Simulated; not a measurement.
# The gap of MoS2 (P6_3/mmc): a ladder of methods and an error budget, part 2 of 3

The study climbs from cheap functionals to G0W0 on MoS2 (P6_3/mmc) and then asks what each convergence step is worth.

Density functionals, hybrids, G0W0, plane waves, PAW. Known limits of the many-body steps: not at the basis limit; no spin-orbit coupling; coarse k mesh.

So far. Step 6 (HSE06): The gap stands +0.56 eV against PBE. Step 7 (PBE0): The gap stands +1.23 eV against PBE.

The database entry behind the starting cell differs from later determinations by our own check (about 0.3 % long), so it need not match the best structure at ambient conditions.

In doubt: masses and optical values from hybrid runs of this build are listed as unsure (step 12), which bears on the screening that GW takes from such a start.

## (8) DDH-PBE0

Here the share of exact exchange is set once to one over ε∞ of the semilocal ground state, the screening that GW applies at long range.

This step: DFT, dielectric-dependent PBE0 (fraction 1/eps_inf of PBE), plane waves, PAW.

File input.yaml:

```yaml
crystal:
  lattice:
    - [3.169, 0.0, 0.0]
    - [-1.5845, 2.7444345046, 0.0]
    - [0.0, 0.0, 12.324]
  atoms:
    - { symbol: Mo, position: [0.3333333333, 0.6666666667, 0.25] }
    - { symbol: Mo, position: [0.6666666667, 0.3333333333, 0.75] }
    - { symbol: S, position: [0.3333333333, 0.6666666667, 0.623] }
    - { symbol: S, position: [0.6666666667, 0.3333333333, 0.123] }
    - { symbol: S, position: [0.3333333333, 0.6666666667, 0.877] }
    - { symbol: S, position: [0.6666666667, 0.3333333333, 0.377] }
  host: atoms
kpoints:
  mp_grid: { grid: [6, 6, 2] }
  band_path:
    path:
      - [0.0, 0.0, 0.0]
      - [0.5, 0.0, 0.0]
      - [0.3333333333, 0.3333333333, 0.0]
      - [0.0, 0.0, 0.5]
      - [0.5, 0.0, 0.5]
      - [0.3333333333, 0.3333333333, 0.5]
      - [0.1666666667, 0.1666666667, 0.0]
    npoints: 1
hamiltonian:
  xc:
    exchange: pbe
    correlation: pbe
    exx: { coeff: inverse_dielectric }
scf:
  occupations: { method: fixed }
  n_extra_bands: 6
output:
  forces: true
  stress: true
  eigenvalues: true
  write_density: true
  write_potential: true
  elf: true
  volumetric_format: npy
```

The run is started by

```bash
$ dft run input.yaml --threads 3 --pin off --max-ram 64512MiB --backend cuda --events-out ev --progress --plain --runs-dir out --devices 1 --max-vram 24GiB  # rebuilt from the run's record
```

Numbers of over 12 decimals in the logs are rounded to 6 here.

Log:

```text
[...]
the fraction of exact exchange is that of a crystal of Mo2S4
GPUs: using 1 of 1 available (devices: 1).
[...]
a weight of exact exchange comes from the crystal, and the text's number only plans the run
Solving k-mesh 6×6×4 for the fraction of exact exchange
[...]
--- Band table (eV; the first three rows and the last of 14) ---
  k-point 0: bands = [... 22 lower, 8.4663, 9.4062, 9.4770, 10.6765, 13.2154, 13.2154, 13.2467, 13.2467, ... 2 higher]
  k-point 1: bands = [... 22 lower, 8.4417, 8.4417, 10.3920, 10.3920, 13.2211, 13.2211, 13.2211, 13.2211, ... 2 higher]
  k-point 2: bands = [... 22 lower, 8.5184, 9.4315, 9.4317, 9.8726, 12.5779, 12.9480, 12.9791, 13.1609, ... 2 higher]
  k-point 13: bands = [... 22 lower, 7.6488, 7.6488, 9.9680, 9.9680, 12.0804, 12.0804, 13.4368, 13.4368, ... 2 higher]
[key lines of the parts left out:]
Free energy (F): -13527.438341 eV
Fermi energy:    10.676514 eV
P = ⅓ Tr σ = 0.3777 GPa (3.777 kbar)
```

The job ended after 38 s (1 × NVIDIA H100 80GB HBM3 (shared by 3 runs) with 3 threads of AMD EPYC 7R13 (Zen 3), shared host; peak memory 2.4 GiB).

This step gave:

```
gap                     : 1.268 eV
valence top at          : Γ
conduction bottom at    : k = (0.167, 0.167, 0.000)
least direct gap        : 2.018 eV
exact-exchange fraction : 0.08073
```

The gap stands +0.38 eV against PBE; the share of exchange is 0.081, one over an ε∞ of 12.4.

## (9) Dielectric tensor

The response to a uniform field gives ε∞, a yardstick for the screening that GW builds on its mesh.

This step: dielectric response by perturbation theory, PBE, plane waves, PAW.

File input.yaml:

```yaml
crystal:
  lattice:
    - [3.169, 0.0, 0.0]
    - [-1.5845, 2.7444345046, 0.0]
    - [0.0, 0.0, 12.324]
  atoms:
    - { symbol: Mo, position: [0.3333333333, 0.6666666667, 0.25] }
    - { symbol: Mo, position: [0.6666666667, 0.3333333333, 0.75] }
    - { symbol: S, position: [0.3333333333, 0.6666666667, 0.623] }
    - { symbol: S, position: [0.6666666667, 0.3333333333, 0.123] }
    - { symbol: S, position: [0.3333333333, 0.6666666667, 0.877] }
    - { symbol: S, position: [0.6666666667, 0.3333333333, 0.377] }
kpoints:
  mp_grid: { grid: [9, 9, 2] }
hamiltonian:
  xc: pbe
scf:
  occupations: { method: fixed }
dielectric: {}
```

Log:

```text
GPUs: using 1 of 1 available (devices: 1).
[...]
GPU FFT provider: cuFFT
GPU libraries: cuBLAS 13.8.1, cuFFT 12.4.0, cuSOLVER 12.3.2
Crystal: 6 atoms, lattice volume = 107.183 Å³
Basis set: ecut = 420 eV, 2081 PW (Γ), exchange–correlation on 48×48×180 points (8 copies of the dense FFT grid, shifted against one another)
Bands: 32, of which v1, the nominal top of the filled ones, is band 26 counted from 1 (25 counted from 0)
Symmetry: 24 space group operations
k-points: 50 of 162 (irreducible under 2 space group operations, time reversal used)
[...]
GPU buffer pool allocated for 51840 grid points (all kernels)
[...]
SCF iter   1: F=—  HF=-13525.526945 eV  |F-HF|=—  |Δ(HF+E_count)|=         —  Δρ=5.47e-3  dr2=7.50e-3  ethr=1.77e-3  ⟨swp⟩=5.0  Hψ=5938  notcnv=0  defer=160
[...]
SCF iter   9: F=-13525.540921 eV  HF=-13525.540921 eV  |F-HF|=0.00e0  |Δ(HF+E_count)|=  2.71e-10  Δρ=1.07e-7  dr2=3.72e-11  ethr=1.00e-12  ⟨swp⟩=6.8  Hψ=5805  notcnv=0
SCF 1 converged in 9 iterations: F = -13525.540921 eV  dr2 = 3.72e-11
[...]
the response reads at least the filled bands of the reference SCF and the lowest empty band at each k-point, and that SCF's band table does not vouch for those bands. The notice of the band table in this run's record says why
[...]
SCF converged after 9 iterations
Free energy (F): -13525.540921 eV
[...]
Internal energy: -13525.540921 eV  (E = F + TS)
E sigma→0 (E₀):  -13525.540921 eV
Fermi energy:    10.897351 eV
[...]
--- Band table (eV; the first three rows and the last of 50) ---
  k-point 0: bands = [... 22 lower, 8.7672, 9.7122, 9.7501, 10.8974, 12.9945, 12.9945, 13.0225, 13.0225, ... 2 higher]
  k-point 1: bands = [... 22 lower, 8.7439, 8.7439, 10.6308, 10.6308, 12.9999, 12.9999, 12.9999, 12.9999, ... 2 higher]
  k-point 2: bands = [... 22 lower, 8.8726, 9.7579, 9.8658, 10.5367, 12.7826, 12.8118, 12.9159, 12.9458, ... 2 higher]
  k-point 49: bands = [... 22 lower, 8.7772, 8.7772, 9.5417, 9.5417, 12.2975, 12.2975, 12.8705, 12.8705, ... 2 higher]
--- Dielectric response (ions clamped): 3 representative field directions + reference, inside a basis on a mesh of 200 k-points (Σ response iterations 15) ---
  ε∞ (high-frequency dielectric tensor):
       15.335661    -0.000000    -0.000000
       -0.000000    15.335661     0.000000
       -0.000000     0.000000     6.454955
  Born effective charges Z* (e; rows j = field, columns β = displacement):
    site 0:
        -1.00203   -0.00000    0.00000
        -0.00000   -1.00203   -0.00000
        -0.00000   -0.00000   -0.64206
    site 1:
        -1.00203   -0.00000    0.00000
        -0.00000   -1.00203   -0.00000
[...]
site 2:
[...]
site 3:
[...]
site 4:
[...]
0.00000   -0.00000    0.32103
    site 5:
         0.50102    0.00000   -0.00000
         0.00000    0.50102    0.00000
         0.00000    0.00000    0.32103
  Z* charge neutrality: 1.967e-2 e pre-enforcement
  solved inside a basis spanned on kpoints, on 10×10×2 k-points, its susceptibility summed on 14×14×4: ε∞ is read to err by 8.6e-2, Z* by 2.1e-2 e (field_mesh: kpoints solves on kpoints); Z* is corrected for what the basis lacks
```

The job ended after 16 s (1 × NVIDIA H100 80GB HBM3 (shared by 3 runs) with 3 threads; peak memory 1.8 GiB; 33 s of CPU time).

Numbers from this step:

```yaml
stated_error_of_eps_infinity: 0.086
```

One over ε∞ averages 0.10, well under the quarter of exact exchange in PBE0, which by this rule of thumb may open the gap too far.

High-frequency dielectric tensor:

```
15.34  0.00  0.00
 0.00 15.34  0.00
 0.00  0.00  6.45
```

## (10) G0W0, 6×6×2 mesh, 243 empty bands, screening to 100 eV

Now the one-shot GW correction: screening in the RPA, then the self-energy of the levels asked for.

This step: G0W0 on PBE, plane waves, PAW.

Changes to input.yaml since step 9:

```diff
@@ -13,3 +13,3 @@
 kpoints:
-  mp_grid: { grid: [9, 9, 2] }
+  mp_grid: { grid: [6, 6, 2] }
 hamiltonian:
@@ -18,2 +18,7 @@
   occupations: { method: fixed }
-dielectric: {}
+gw:
+  n_empty_bands: 243
+  ecut_chi: 100.0
+  qp_bands: [v2, c2]
+  qp_kpoints: band_edges
+  screening: { model: contour_deformation }
```

Log:

```text
GPUs: using 1 of 1 available (devices: 1).
[...]
GPU FFT provider: cuFFT
GPU libraries: cuBLAS 13.8.1, cuFFT 12.4.0, cuSOLVER 12.3.2
Crystal: 6 atoms, lattice volume = 107.183 Å³
Basis set: ecut = 420 eV, 2081 PW (Γ)
Bands: 32, of which v1, the nominal top of the filled ones, is band 26 counted from 1 (25 counted from 0)
Symmetry: 24 space group operations
[...]
k-points: 14 of 72
[...]
1    28     12.9998   -13.7331    -4.1993   -18.4521  0.7402    13.5253    13.5195  root
[...]
13    25     10.2018   -19.2682     0.5936   -18.8105  0.7397    10.3374    10.3377  root
    13    26     10.2018   -19.2682     0.5936   -18.8105  0.7397    10.3374    10.3377  root
    13    27     11.9456   -16.1207    -3.8432   -20.5422  0.7348    12.5297    12.5239  root
    13    28     11.9456   -16.1207    -3.8432   -20.5422  0.7348    12.5297    12.5239  root
[key lines of the parts left out:]
SCF converged after 7 iterations
Free energy (F): -13525.540647 eV
Fermi energy:    10.896774 eV
```

Wall time 12 s (1 × NVIDIA H100 80GB HBM3 (shared by 3 runs) with 3 threads); peak memory 1.4 GiB; 17 s of CPU time.

This step gave:

```
bands summed                                 : 269
RPA ε∞ on this mesh (eigenvalues)            : 6.249, 15.26, 15.26
plane waves in the screening matrix          : 255
G0W0 gap on the mesh                         : 1.207 eV
k of the valence top                         : 0, 0, 0
k of the conduction bottom                   : 0.1667, 0.1667, 0
starting gap on the mesh                     : 0.8857 eV
least direct G0W0 gap on the computed points : 2.079 eV
```

The gap on the mesh goes from 0.89 eV to 1.21 eV, a correction of +0.32 eV. Between the two edge states, bare exchange in place of the xc potential would open the gap by 4.75 eV, and correlation takes back 4.43 eV.

## (11) G0W0, 6×6×2 mesh, 688 empty bands, screening to 200 eV

Another rung: the empty bands reach about as high as the screening cutoff, so the two stay in balance.

Changes to input.yaml since step 10:

```diff
@@ -19,4 +19,4 @@
 gw:
-  n_empty_bands: 243
-  ecut_chi: 100.0
+  n_empty_bands: 688
+  ecut_chi: 200.0
   qp_bands: [v2, c2]
```

Log:

```text
GPUs: using 1 of 1 available (devices: 1).
[...]
GPU FFT provider: cuFFT
GPU libraries: cuBLAS 13.8.1, cuFFT 12.4.0, cuSOLVER 12.3.2
Crystal: 6 atoms, lattice volume = 107.183 Å³
Basis set: ecut = 420 eV, 2081 PW (Γ)
Bands: 32, of which v1, the nominal top of the filled ones, is band 26 counted from 1 (25 counted from 0)
Symmetry: 24 space group operations
[...]
k-points: 14 of 72
[...]
GPU buffer pool allocated for 51840 grid points (all kernels)
[...]
SCF iter   1: F=—  HF=-13525.526697 eV  |F-HF|=—  |Δ(HF+E_count)|=         —  Δρ=5.46e-3  dr2=7.41e-3  ethr=1.77e-3  ⟨swp⟩=5.0  Hψ=1664  notcnv=0  defer=42
[...]
SCF iter   7: F=-13525.540647 eV  HF=-13525.540647 eV  |F-HF|=7.09e-10  |Δ(HF+E_count)|=   5.96e-8  Δρ=2.23e-6  dr2=6.40e-9  ethr=1.92e-10  ⟨swp⟩=4.9  Hψ=1310  notcnv=0
SCF 1 converged in 7 iterations: F = -13525.540647 eV  dr2 = 6.40e-9
[...]
G₀W₀ screening: q 1/14
[... further progress lines ...]
SCF converged after 7 iterations
Free energy (F): -13525.540647 eV
[...]
Internal energy: -13525.540647 eV  (E = F + TS)
E sigma→0 (E₀):  -13525.540647 eV
Fermi energy:    10.896774 eV
[...]
--- Band table (eV; the first three rows and the last of 14) ---
  k-point 0: bands = [... 22 lower, 8.7669, 9.7117, 9.7496, 10.8968, 12.9944, 12.9944, 13.0224, 13.0224, ... 2 higher]
  k-point 1: bands = [... 22 lower, 8.7436, 8.7436, 10.6302, 10.6302, 12.9998, 12.9998, 12.9998, 12.9998, ... 2 higher]
  k-point 2: bands = [... 22 lower, 8.8399, 9.7099, 9.7325, 10.1259, 12.3854, 12.7493, 12.7590, 12.9531, ... 2 higher]
  k-point 13: bands = [... 22 lower, 8.0256, 8.0256, 10.2018, 10.2018, 11.9456, 11.9456, 13.1987, 13.1987, ... 2 higher]
[...]
0    25      9.7496   -18.6978     0.9138   -17.5874  0.7273     9.5523     9.5530  root
     0    26     10.8968   -19.7402     0.3695   -19.1818  0.7346    10.7075    10.7079  root
     0    27     12.9944   -13.7864    -4.4803   -18.5169  0.7382    13.2457    13.2446  root
     0    28     12.9944   -13.7864    -4.4803   -18.5169  0.7382    13.2457    13.2446  root
     1    25     10.6302   -19.4298     0.6379   -18.5535  0.7365    10.3912    10.3918  root
     1    26     10.6302   -19.4298     0.6379   -18.5535  0.7365    10.3912    10.3918  root
     1    27     12.9998   -13.7331    -4.4758   -18.4521  0.7380    13.2442    13.2431  root
     1    28     12.9998   -13.7331    -4.4758   -18.4521  0.7380    13.2442    13.2431  root
     2    25      9.7325   -18.5719     1.8103   -16.2166  0.7446     9.1823     9.1875  root
     2    26     10.1259   -19.4072     0.7698   -18.4311  0.7333     9.9189     9.9196  root
     2    27     12.3854   -13.5782    -4.2434   -17.9885  0.7373    12.5528    12.5523  root
     2    28     12.7493   -14.1025    -4.2797   -18.5698  0.7284    12.9377    12.9370  root
     3    25     10.0751   -19.3895     0.9037   -18.2493  0.7338     9.8377     9.8386  root
     3    26     10.0751   -19.3895     0.9037   -18.2493  0.7338     9.8377     9.8386  root
     3    27     12.5885   -13.8642    -4.3893   -18.4617  0.7361    12.7975    12.7966  root
     3    28     12.5885   -13.8642    -4.3893   -18.4617  0.7361    12.7975    12.7966  root
     4    25      9.0998   -18.5546     1.2399   -17.0856  0.7255     8.8694     8.8707  root
     4    26      9.3558   -19.0398     1.1589   -17.6677  0.7281     9.1417     9.1426  root
     4    27     12.2870   -14.2464    -4.4547   -18.9550  0.7320    12.5421    12.5409  root
     4    28     12.3861   -15.3312    -4.4923   -20.1338  0.7268    12.6984    12.6965  root
     6    25      9.4972   -17.6852     1.2371   -16.0756  0.7435     9.1220     9.1247  root
     6    26      9.6219   -18.3905     1.1117   -16.9859  0.7386     9.3275     9.3290  root
     6    27     12.4958   -16.6414    -4.8633   -21.9163  0.7173    12.9112    12.9074  root
     6    28     12.5414   -16.6096    -4.8916   -21.9082  0.7165    12.9522    12.9483  root
[...]
12    25     10.1301   -19.1153     0.3712   -18.6104  0.7360     9.9962     9.9964  root
    12    26     10.2918   -19.5175     0.2962   -19.1026  0.7358    10.1729    10.1732  root
    12    27     11.9443   -16.1257    -4.1111   -20.5483  0.7290    12.2573    12.2557  root
    12    28     11.9443   -16.1257    -4.1111   -20.5483  0.7290    12.2573    12.2557  root
    13    25     10.2018   -19.2682     0.3311   -18.8105  0.7360    10.0749    10.0752  root
    13    26     10.2018   -19.2682     0.3311   -18.8105  0.7360    10.0749    10.0752  root
    13    27     11.9456   -16.1207    -4.1107   -20.5422  0.7290    12.2579    12.2564  root
    13    28     11.9456   -16.1207    -4.1107   -20.5422  0.7290    12.2579    12.2564  root
```

Run time: 30 s. Hardware: 1 × NVIDIA H100 80GB HBM3 (shared by 3 runs) with 3 threads; peak memory 2.7 GiB; 52 s of CPU time.

Numbers from this step:

| Quantity | Value |
| --- | --- |
| bands summed | 714 |
| RPA ε∞ on this mesh (eigenvalues) | 6.227, 14.96, 14.96 |
| plane waves in the screening matrix | 701 |
| q-points in the mesh | 72 |
| G0W0 gap on the mesh | 1.258 eV |
| k of the valence top | 0, 0, 0 |
| k of the conduction bottom | 0.1667, 0.1667, 0 |
| starting gap on the mesh | 0.8857 eV |
| Z at the valence top | 0.7346 |
| Z at the conduction bottom | 0.7457 |
| least direct G0W0 gap on the computed points | 2.083 eV |

Against the run with 6×6×2 mesh, 243 empty bands, screening to 100 eV, the gap moves by +0.05 eV.

Limits: finite bands, cutoff and mesh; no spin-orbit coupling; coarse k mesh. v1 is the top filled band, c1 the lowest empty one. The levels before and after the correction (eV, zero at the valence-band top of each column):

```tsv
	conduction bottom	valence top
Kohn-Sham	0.89	0.00
G0W0	1.26	0.00
```

```tsv
	level	occupation	energy (eV)
Kohn-Sham	Γ v2	2	-1.147
Kohn-Sham	Γ v1	2	0.000
Kohn-Sham	Γ c1-c2	0	2.098
Kohn-Sham	(0.167 0.167 0) v2	2	-1.484
Kohn-Sham	(0.167 0.167 0) v1	2	-1.456
Kohn-Sham	(0.167 0.167 0) c1	0	0.886
Kohn-Sham	(0.167 0.167 0) c2	0	1.625
G0W0	Γ v2	2	-1.155
G0W0	Γ v1	2	0.000
G0W0	Γ c1-c2	0	2.537
G0W0	(0.167 0.167 0) v2	2	-1.480
G0W0	(0.167 0.167 0) v1	2	-1.428
G0W0	(0.167 0.167 0) c1	0	1.258
G0W0	(0.167 0.167 0) c2	0	2.076
```

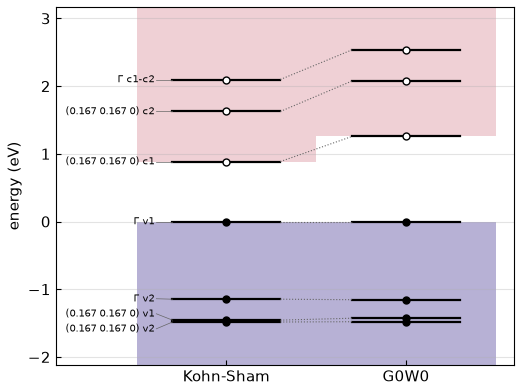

Levels before and after the correction. Shaded: valence and conduction bands. Filled marks are occupied levels, open marks empty ones.

The parts of the quasiparticle energy at the two band edges (eV; QP = start + Σx + Σc − Vxc):

```tsv
run	edge	start	Σx	Σc	Vxc	Z	QP
269 bands	valence top	10.90	-19.74	0.66	-19.18	0.74	11.00
269 bands	conduction bottom	11.78	-13.37	-3.77	-17.56	0.75	12.21
714 bands	valence top	10.90	-19.74	0.37	-19.18	0.73	10.71
714 bands	conduction bottom	11.78	-13.37	-4.01	-17.56	0.75	11.97
```

## (12) G0W0@HSE06, 6×6×2 mesh, 688 empty bands, screening to 200 eV

One-shot GW remembers its start. Another functional's orbitals and levels show by how much.

This step: G0W0 on HSE06, plane waves, PAW.

Changes to input.yaml since step 11:

```diff
@@ -15,3 +15,3 @@
 hamiltonian:
-  xc: pbe
+  xc: hse06
 scf:
```

Log:

```text
GPUs: using 1 of 1 available (devices: 1).
[...]
GPU FFT provider: cuFFT
GPU libraries: cuBLAS 13.8.1, cuFFT 12.4.0, cuSOLVER 12.3.2
Crystal: 6 atoms, lattice volume = 107.183 Å³
Basis set: ecut = 420 eV, 2081 PW (Γ)
Bands: 32, of which v1, the nominal top of the filled ones, is band 26 counted from 1 (25 counted from 0)
Symmetry: 24 space group operations
[...]
k-points: 14 of 72
[...]
1    27     13.3482   -13.5449    -4.3955   -17.9261  0.7651    13.3339    13.3339  root
     1    28     13.3482   -13.5449    -4.3955   -17.9261  0.7651    13.3339    13.3339  root
[...]
13    25      9.8266   -19.1029     0.2711   -18.8397  0.7640     9.8346     9.8346  root
    13    26      9.8266   -19.1029     0.2711   -18.8397  0.7640     9.8346     9.8346  root
    13    27     12.0384   -15.9811    -3.9353   -20.0458  0.7575    12.1680    12.1678  root
    13    28     12.0384   -15.9811    -3.9353   -20.0458  0.7575    12.1680    12.1678  root
[key lines of the parts left out:]
Free energy (F): -13531.565462 eV
Fermi energy:    10.522562 eV
```

It took 73 s on 1 × NVIDIA H100 80GB HBM3 (shared by 3 runs) with 3 threads; peak memory 2.9 GiB; 1.7 min of CPU time.

Numbers from this step:

| Property | Result |
| --- | --- |
| bands summed | 714 |
| RPA ε∞ on this mesh (eigenvalues) | 5.127, 11.85, 11.85 |
| plane waves in the screening matrix | 701 |
| G0W0 gap on the mesh | 1.474 eV |
| k of the valence top | 0, 0, 0 |
| k of the conduction bottom | 0.1667, 0.1667, 0 |
| starting gap on the mesh | 1.444 eV |
| least direct G0W0 gap on the computed points | 2.235 eV |

Against the run with 6×6×2 mesh, 688 empty bands, screening to 200 eV on PBE, the gap moves by +0.22 eV, while the start moved by +0.56 eV.

(Continued in part 3 of 3.)

[Paths, hosts, dates, memory and timing lines, banners, echoed tables and standing remarks are left out of the program output.]

[Logs are printed without paths, hosts, clocks, repeated set-up lines and the standing remarks that a program may print on its own settings, such as how far it seeks lower states.]

[Runs of the session that timed out or met a known fault of the program may be left out.]

[Cells called generated may have been cut or substituted from an entry of the Crystallography Open Database or the Materials Project.]

[Hosts, paths, dates, database ids (printed as entryN), source tags and the programs' standing remarks are cut or masked in the printed files.]
